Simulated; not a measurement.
# AlGaP2 (zincblende [001] superlattice): a band-gap study from LDA to G0W0 at the band limit, part 2 of 2

The study climbs from cheap functionals to G0W0 on AlGaP2 (zincblende [001] superlattice) and then asks what each convergence step is worth.

Density functionals, hybrids, G0W0, plane waves, PAW. Known limits of the many-body steps: not at the basis limit; no spin-orbit coupling; coarse k mesh.

So far. Step 4 (HSE06): The gap stands +0.82 eV against LDA, and the conduction bottom moves to Γ. Step 5 (G0W0, 4×4×2 mesh, 179 empty bands, screening to 48 eV): The gap on the mesh goes from 1.31 eV to 1.76 eV, a correction of +0.45 eV, though a band edge has moved to another state.

## (6) G0W0, 4×4×2 mesh, 710 empty bands, screening to 120 eV

Level of this step: G0W0 on LDA, plane waves, PAW.

Another rung: the empty bands reach about as high as the screening cutoff, so the two stay in balance.

The input, input.yaml:

```yaml
crystal:
  lattice:
    - [3.8303724008, 0.0, 0.0]
    - [0.0, 3.8303724008, 0.0]
    - [0.0, 0.0, 16.2185947148]
  atoms:
    - { symbol: Ga, position: [0.0, 0.0, 0.042932529] }
    - { symbol: P, position: [0.5, 0.0, 0.1256594997] }
    - { symbol: Ga, position: [0.5, 0.5, 0.2083142228] }
    - { symbol: P, position: [0.0, 0.5, 0.2909689459] }
    - { symbol: Ga, position: [0.0, 0.0, 0.3736959166] }
    - { symbol: P, position: [0.5, 0.0, 0.4567228948] }
    - { symbol: Al, position: [0.5, 0.5, 0.5403833102] }
    - { symbol: P, position: [0.0, 0.5, 0.6243133087] }
    - { symbol: Al, position: [0.0, 0.0, 0.7083142228] }
    - { symbol: P, position: [0.5, 0.0, 0.7923151369] }
    - { symbol: Al, position: [0.5, 0.5, 0.8762451354] }
    - { symbol: P, position: [0.0, 0.5, 0.9599055508] }
kpoints:
  mp_grid: { grid: [4, 4, 2] }
hamiltonian:
  xc: lda
scf:
  occupations: { method: fixed }
gw:
  n_empty_bands: 710
  ecut_chi: 120.0
  qp_bands: [v4, c4]
  qp_kpoints: band_edges
  screening: { model: contour_deformation }
```

Started as:

```sh
> dft run input.yaml --threads 3 --pin off --max-ram 92160MiB --backend cuda --events-out ev --progress --plain --runs-dir out --devices 1 --max-vram 13GiB  # rebuilt from the run's record
```

Numbers of over 12 decimals in the logs are rounded to 6 here.

Log:

```text
GPUs: using 1 of 1 available (devices: 1).
[...]
GPU FFT provider: cuFFT
GPU libraries: cuBLAS 13.8.2, cuFFT 12.4.0, cuSOLVER 12.3.4
Crystal: 12 atoms, lattice volume = 237.955 Å³
Basis set: ecut = 420 eV, 4647 PW (Γ)
Bands: 51, of which v1, the nominal top of the filled ones, is band 39 counted from 1 (38 counted from 0)
Symmetry: 8 space group operations
[...]
k-points: 12 of 32
[...]
GPU buffer pool allocated for 87480 grid points (all kernels)
[...]
SCF iter   1: F=—  HF=-17021.174341 eV  |F-HF|=—  |Δ(HF+E_count)|=         —  Δρ=5.33e-3  dr2=6.49e-2  ethr=1.77e-3  ⟨swp⟩=6.4  Hψ=2353  notcnv=0  defer=111
[...]
SCF iter   8: F=-17021.157969 eV  HF=-17021.157969 eV  |F-HF|=6.98e-9  |Δ(HF+E_count)|=   2.13e-8  Δρ=1.39e-6  dr2=9.85e-9  ethr=1.28e-10  ⟨swp⟩=15.7  Hψ=3118  notcnv=0
SCF 1 converged in 8 iterations: F = -17021.157969 eV  dr2 = 9.85e-9
[...]
G₀W₀ screening: q 1/12
[... further progress lines ...]
SCF converged after 8 iterations
Free energy (F): -17021.157969 eV
[...]
Internal energy: -17021.157969 eV  (E = F + TS)
E sigma→0 (E₀):  -17021.157969 eV
Fermi energy:    6.155881 eV
[...]
--- Band table (eV; the first three rows and the last of 12) ---
  k-point 0: bands = [... 35 lower, 5.2143, 6.1413, 6.1559, 6.1559, 7.4808, 7.8446, 7.9726, 8.1533, ... 8 higher]
  k-point 1: bands = [... 35 lower, 5.6827, 5.6827, 5.9868, 5.9868, 7.4651, 7.7849, 8.1958, 8.2464, ... 8 higher]
  k-point 2: bands = [... 35 lower, 5.3246, 5.4663, 5.4863, 5.9358, 8.2380, 8.6143, 8.7085, 8.8228, ... 8 higher]
  k-point 11: bands = [... 35 lower, 3.3822, 3.4299, 3.4451, 3.4451, 7.8915, 7.8915, 8.2650, 8.2650, ... 8 higher]
[...]
0    36      5.2143   -16.1929     1.6189   -14.1190  0.7576     4.7566     4.7592  root
     0    37      6.1413   -16.4217     1.0721   -14.9577  0.7666     5.7480     5.7494  root
     0    38      6.1559   -16.8057     1.2954   -15.0906  0.7645     5.7344     5.7361  root
     0    39      6.1559   -16.8057     1.2954   -15.0906  0.7645     5.7344     5.7361  root
     0    40      7.4808    -5.8472    -3.8512    -9.9763  0.7886     7.7595     7.7587  root
     0    41      7.8446    -7.2120    -3.9675   -11.5566  0.7862     8.2231     8.2217  root
     0    42      7.9726    -7.1205    -3.9384   -11.4137  0.7877     8.3287     8.3274  root
     0    43      8.1533    -6.8761    -3.9942   -11.2739  0.7844     8.5587     8.5569  root
     1    36      5.6827   -16.0913     1.4508   -14.1808  0.7604     5.2208     5.2231  root
     1    37      5.6827   -16.0913     1.4508   -14.1808  0.7604     5.2208     5.2231  root
     1    38      5.9868   -16.8051     1.3277   -15.0691  0.7642     5.5768     5.5785  root
     1    39      5.9868   -16.8051     1.3277   -15.0691  0.7642     5.5768     5.5785  root
     1    40      7.4651    -5.9797    -3.8638   -10.1498  0.7878     7.7723     7.7714  root
     1    41      7.7849    -6.8111    -3.8815   -10.9959  0.7901     8.0891     8.0881  root
     1    42      8.1958    -7.2389    -4.0734   -11.7020  0.7839     8.5872     8.5855  root
     1    43      8.2464    -6.8158    -4.0711   -11.2840  0.7829     8.6452     8.6435  root
     2    36      5.3246   -16.3693     1.6083   -14.3057  0.7582     4.8668     4.8693  root
     2    37      5.4663   -16.1850     1.3258   -14.4407  0.7623     5.0460     5.0478  root
     2    38      5.4863   -16.2426     1.3086   -14.5232  0.7628     5.0738     5.0755  root
     2    39      5.9358   -16.8027     1.3940   -14.9827  0.7629     5.5080     5.5098  root
     2    40      8.2380    -6.4518    -4.0456   -10.8500  0.7849     8.5919     8.5906  root
     2    41      8.6143    -8.4299    -4.1235   -13.0300  0.7803     9.0934     9.0909  root
     2    42      8.7085    -8.9432    -4.1378   -13.6001  0.7788     9.2305     9.2275  root
     2    43      8.8228    -6.9786    -4.1839   -11.5641  0.7797     9.2263     9.2243  root
[...]
11    36      3.3822   -15.5315     2.1194   -12.9439  0.7399     2.9097     2.9141  root
    11    37      3.4299   -15.6309     2.2628   -12.8215  0.7358     2.8772     2.8832  root
    11    38      3.4451   -15.3745     2.1481   -12.7037  0.7386     2.9171     2.9224  root
    11    39      3.4451   -15.3745     2.1481   -12.7037  0.7386     2.9171     2.9224  root
    11    40      7.8915    -6.0017    -3.8127   -10.0822  0.7865     8.1600     8.1592  root
    11    41      7.8915    -6.0017    -3.8127   -10.0822  0.7865     8.1600     8.1592  root
    11    42      8.2650    -6.9745    -3.8450   -11.0848  0.7890     8.5310     8.5303  root
    11    43      8.2650    -6.9745    -3.8450   -11.0848  0.7890     8.5310     8.5303  root
```

The job ended after 56 s (1 × NVIDIA H100 80GB HBM3 (shared by 6 runs) with 3 threads of AMD EPYC 7R13 (Zen 3), shared host; peak memory 2.9 GiB; 90 s of CPU time).

Numbers from this step:

| Item | Value |
| --- | --- |
| bands summed | 749 |
| RPA ε∞ on this mesh (eigenvalues) | 9.138, 11.56, 11.56 |
| plane waves in the screening matrix | 713 |
| q-points in the mesh | 32 |
| G0W0 gap on the mesh | 2.009 eV |
| k of the valence top | 0, 0, 0 |
| k of the conduction bottom | 0, 0, 0 |
| starting gap on the mesh | 1.309 eV |
| Z at the valence top | 0.7666 |
| Z at the conduction bottom | 0.7886 |
| least direct G0W0 gap on the computed points | 2.009 eV |

Against the run with 4×4×2 mesh, 179 empty bands, screening to 48 eV, the gap moves by +0.25 eV.

Limits: finite bands, cutoff and mesh; no spin-orbit coupling; coarse k mesh. v1 is the top filled band, c1 the lowest empty one. Levels before and after the correction, in eV, zero at the valence-band top of each column:

```
           conduction bottom  valence top
Kohn-Sham               1.31         0.00
     G0W0               2.01         0.00
```

```
             level  occupation  energy (eV)
Kohn-Sham     Γ v4           2       -0.942
Kohn-Sham     Γ v3           2       -0.015
Kohn-Sham  Γ v2-v1           2        0.000
Kohn-Sham     Γ c1           0        1.325
Kohn-Sham     Γ c2           0        1.689
Kohn-Sham     Γ c3           0        1.817
Kohn-Sham     Γ c4           0        1.997
     G0W0     Γ v4           2       -0.990
     G0W0     Γ v3           2        0.000
     G0W0  Γ v2-v1           2       -0.013
     G0W0     Γ c1           0        2.009
     G0W0     Γ c2           0        2.472
     G0W0     Γ c3           0        2.578
     G0W0     Γ c4           0        2.808
```

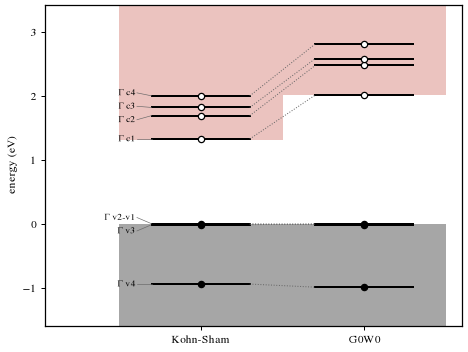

Levels before and after the correction. Shaded: valence and conduction bands. Filled marks are occupied levels, open marks empty ones.

The parts of the quasiparticle energy at the two band edges (eV; QP = start + Σx + Σc − Vxc):

```
      run               edge  start      Σx     Σc     Vxc     Z    QP
218 bands        valence top   6.14  -16.42   1.56  -14.96  0.77  6.24
218 bands  conduction bottom   7.48   -5.85  -3.61   -9.98  0.79  8.00
749 bands        valence top   6.14  -16.42   1.07  -14.96  0.77  5.75
749 bands  conduction bottom   7.48   -5.85  -3.85   -9.98  0.79  7.76
```

 Where G0W0 reorders the edges (218 bands and 749 bands), the two states listed lie further apart at the start than the starting gap.

## (7) The ladder

Times are wall times on 1 × NVIDIA H100 80GB HBM3 (shared by 6 runs) with 3 threads of AMD EPYC 7R13 (Zen 3), shared host, good to a factor of about two. G0W0 rows are gaps on the mesh, lowered by the amount that the mesh misses the start's edges, a rough step that assumes the same correction there.

```
                     level  gap (eV)  least direct gap (eV)   time
                       LDA      1.32                   1.34  8.3 s
                   LDA+SOC      1.30                   1.32   12 s
                     HSE06      2.14                   2.14   39 s
G0W0@LDA (179 empty bands)      1.76                      -   30 s
G0W0@LDA (710 empty bands)      2.01                      -   56 s
```

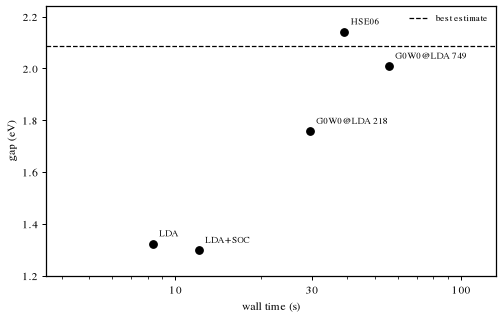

Result against wall time.

## (8) Adding up the best estimate

```
                                                                   term      eV  running total (eV)
                                             G0W0 on the mesh, top rung   2.009               2.009
to the limit, by a line in one over the bands through the two top rungs  +0.103               2.113
                                            spin-orbit change, from LDA  −0.025               2.087
```

## (9) Outcome

```json
{
  "LDA gap": "1.32 eV, indirect (only 16 meV under the direct gap)",
  "HSE06": "2.14 eV",
  "G0W0, top rung on the mesh": "2.01 eV",
  "best estimate, G0W0@LDA with spin-orbit change": "2.09 eV",
  "GW settings of the top rung": "4×4×2 mesh, 710 empty bands, screening to 120 eV",
  "known limits": "one-shot GW, static lattice; one k mesh, untested; coarse k mesh"
}
```

**Reading.** The best estimate for G0W0@LDA is 2.09 eV, indirect (only 16 meV under the direct gap) by LDA+SOC, against 1.30 eV at the start (both with spin-orbit coupling). The limit rests on the two highest rungs, unchecked by another pair. Among the functionals HSE06 comes nearest: +0.03 eV from the estimate without its spin-orbit term (2.11 eV). G0W0 reorders the edges: the states that bound its gap lie 1.34 eV apart at the start, not 1.31 eV. All runs took 2.4 min, 59 % of it in G0W0. The 4×4×2 mesh is coarse for this cell (its supercell is 15 Å along the shortest edge). The RPA ε∞ on it, from the LDA start, is 9.14 and 11.56; such meshes misread the long-range screening, most where the gap is narrow.

[Paths, hosts, dates, memory and timing lines, banners, echoed tables and standing remarks are left out of the program output.]

[Logs are printed without paths, hosts, clocks, repeated set-up lines and the standing remarks that a program may print on its own settings, such as how far it seeks lower states.]

[Runs of the session that timed out or met a known fault of the program may be left out.]

[Cells called generated may have been cut or substituted from an entry of the Crystallography Open Database or the Materials Project.]

[Hosts, paths, dates, database ids (printed as entryN), source tags and the programs' standing remarks are cut or masked in the printed files.]
